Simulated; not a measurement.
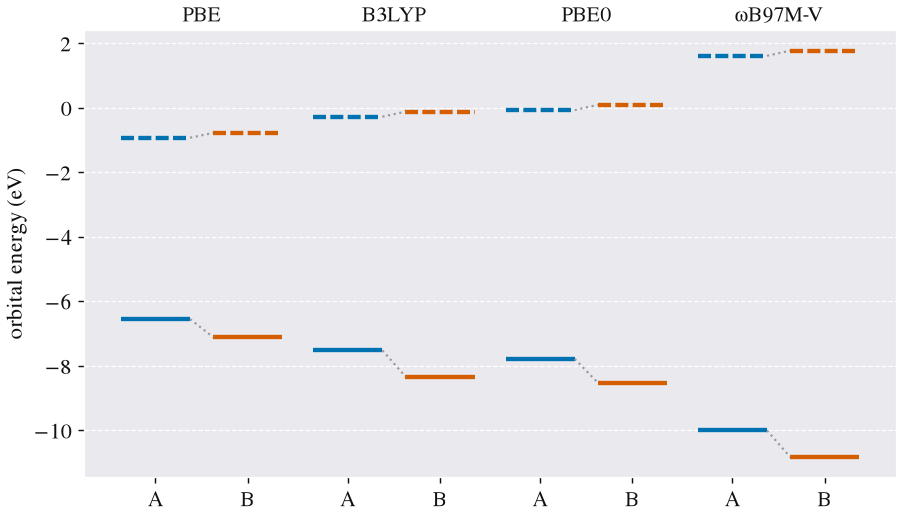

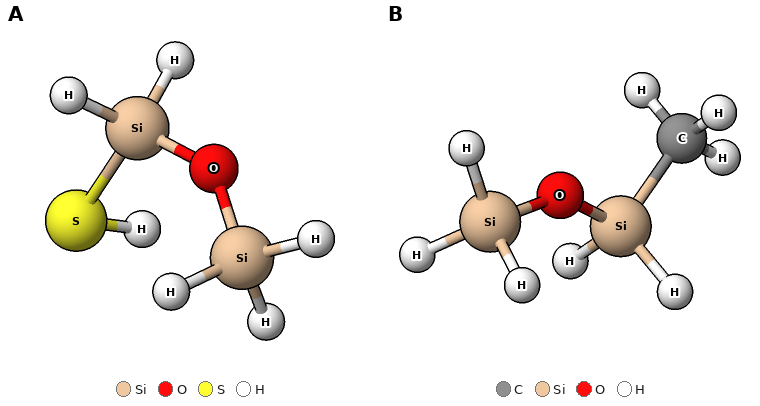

One change: A, Si₂H₆SO (SMILES [SiH3]O[SiH2]S), becomes B, CH₈OSi₂ (SMILES C[SiH2]O[SiH3]). SH on Si is replaced by CH₃. HOMO (solid) and LUMO (dashed) computed in def2-TZVPP at PBE0-D4/def2-TZVP geometries, both minima by their frequencies, gas phase. Empty levels above zero depend strongly on the basis.

> What does the change do to HOMO and LUMO?

PBE: the HOMO falls by 0.56 eV, the LUMO rises by 0.15 eV, and the separation goes from 5.62 to 6.33 eV. B3LYP: the HOMO falls by 0.82 eV, the LUMO rises by 0.16 eV, and the separation goes from 7.24 to 8.21 eV. PBE0: the HOMO falls by 0.74 eV, the LUMO rises by 0.16 eV, and the separation goes from 7.71 to 8.61 eV. ωB97M-V: the HOMO falls by 0.82 eV, the LUMO rises by 0.16 eV, and the separation goes from 11.61 to 12.59 eV.

> Do the functionals agree on the effect?

They agree on the direction for both levels; the HOMO shift lies between −0.82 and −0.56 eV and the LUMO shift between 0.15 and 0.16 eV, while the separations themselves differ by up to 6.3 eV between functionals.

Caveats: one conformer of each flexible molecule.
